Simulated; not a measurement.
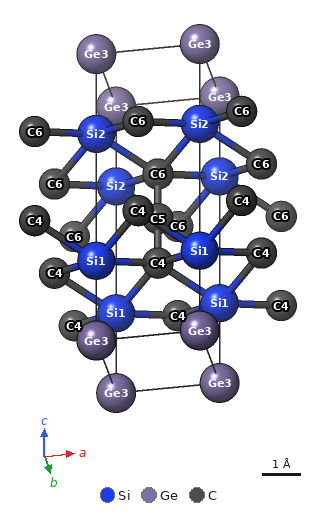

Crystalline Si2GeC3 (a generated structure, set up in P4/mmm), before the relaxation. A ball-and-stick model of the cell of the calculation, seen from a free direction.

These are results of an electronic-structure code, DFT PBE, scalar-relativistic, plane waves, PAW, not measurements.

The input:
```yaml
crystal:
  lattice:
    - [2.8066959965, 0.0, 0.0]
    - [0.0, 2.8066959965, 0.0]
    - [0.0, 0.0, 8.856193076]
  atoms:
    - { symbol: Si, position: [0.0, 0.0, 0.278591781] }
    - { symbol: Si, position: [0.0, 0.0, 0.721408219] }
    - { symbol: Ge, position: [0.0, 0.0, 0.0] }
    - { symbol: C, position: [0.5, 0.5, 0.3444107596] }
    - { symbol: C, position: [0.5, 0.5, 0.5] }
    - { symbol: C, position: [0.5, 0.5, 0.6555892404] }
basis:
  ecutwfc: 420
kpoints:
  mp_grid: { grid: [14, 14, 4] }
hamiltonian:
  xc: pbe
scf:
  occupations: { method: gaussian, width: 0.1 }
output:
  forces: true
  stress: true
  eigenvalues: true
  write_density: true
  write_potential: true
  elf: true
  volumetric_format: npy
relax:
  adjacent_minimum: "off"
  f_tol: 0.01
  max_steps: 80
  cell: { stress_tol: 0.05 }
```

Command:
```bash
dft run input.yaml --threads 1 --pin off --max-ram 2560MiB --backend cpu --events-out ev --progress --plain --runs-dir out
```

Question: What does the optimiser find from here?

Answer: The largest moves relative to the cell, 0.008 Å, are those of C4 and C6. C6 goes along +c. By element the largest moves are C 0.008 Å, Si 0.004 Å. Ge stays in place. The volume changes by −0.5 %, with a = b 2.807 → 2.808 Å (0.0 %), c 8.856 → 8.804 Å (−0.6 %). The space group stays P4/mmm (No. 123). Over 4 accepted moves (7 points after the start) the energy falls by 0.5 meV per atom. Largest force component: 0.11 eV/Å at the start, under 0.0001 eV/Å at the end. Pressure: −0.48 GPa at the start and 0.00 GPa at the end. The line search rejected the trial step at point 3 of the run, counted from 0. At 2 points the geometry stayed and the basis and grid were re-selected for the new cell (energy shift of 0.1 meV per atom at most each time). The run took 81 s on 1 thread of Arm Neoverse V1, with other jobs on the host, peak memory 0.44 GiB.

Step by step:

| step | E − E(0), meV/atom | largest force component, eV/Å | pressure, GPa | volume, Å³/atom | note |
| --- | --- | --- | --- | --- | --- |
| 0 | 0.00 | 0.1054 | -0.48 | 11.628 |  |
| 1 | -0.43 | 0.0518 | -0.28 | 11.613 |  |
| 2 | -0.52 | 0.0421 | -0.08 | 11.588 |  |
| 3 | -0.49 | 0.0943 | -0.31 | 11.583 | rejected |
| 4 | -0.55 | 0.0047 | -0.04 | 11.576 |  |
| 5 | -0.49 | 0.0048 | -0.05 | 11.576 | same geometry, new basis |
| 6 | -0.50 | 0.0001 | 0.00 | 11.569 |  |
| 7 | -0.50 | 0.0000 | 0.00 | 11.569 | same geometry, new basis |

Final geometry:

```xyz
6
Lattice="2.8079 0.0000 0.0000 0.0000 2.8079 0.0000 0.0000 0.0000 8.8042" Properties=species:S:1:pos:R:3 pbc="T T T"
Si    2.8079    2.8079    2.4573
Si    2.8079    2.8079    6.3469
Ge    2.8079    2.8079    0.0000
C     1.4040    1.4040    3.0242
C     1.4040    1.4040    4.4021
C     1.4040    1.4040    5.7800
```
